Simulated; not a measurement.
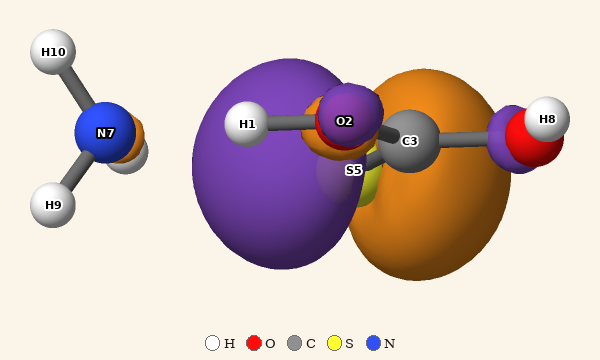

*CH2O2S···NH3. One frontier orbital at ±0.15 Å⁻³ᐟ² (orange and purple are the two phases), seen from one side.*

The reactant side of a reaction path; geometry: PBE0-D4/def2-TZVP.

Method: RKS PBE0-D4/def2-TZVPP.

Input file:

```
crystal:
  periodic: [false, false, false]
  atoms:
    - {symbol: H, position_ang: [-0.622457, 0.207305, 0.181270]}
    - {symbol: O, position_ang: [0.035278, 0.507068, 0.929705]}
    - {symbol: C, position_ang: [1.258234, 0.147002, 0.659397]}
    - {symbol: O, position_ang: [2.109251, 0.523110, 1.606210]}
    - {symbol: S, position_ang: [1.788851, -0.676950, -0.667140]}
    - {symbol: H, position_ang: [-0.671003, -0.722890, -1.516047]}
    - {symbol: N, position_ang: [-1.464509, -0.312975, -1.024338]}
    - {symbol: H, position_ang: [1.604448, 0.987305, 2.289144]}
    - {symbol: H, position_ang: [-2.142886, -1.040425, -0.836240]}
    - {symbol: H, position_ang: [-1.895106, 0.381349, -1.622062]}
basis:
  gaussian: {orbitals: def2-TZVPP}
hamiltonian: {xc: pbe0, dispersion: d4}
output: {orbitals: {seedname: orbitals}}
```

Launched as:

```sh
dft run in.yaml --threads 4 --pin off --events-out ev --progress --plain --max-ram 9574MiB
```

> Which orbital is it: HOMO or LUMO?

The HOMO, at −6.35 eV. By Hirshfeld shares it lies mainly on S5 (about 85 %); largely a lone pair of S5.

Run time: the PBE0-D4/def2-TZVPP run behind this (10 atoms in its input) took 1.9 s of wall time on 4 threads of Arm Neoverse V2. The host was shared, so the time is rough. The program was a development build.
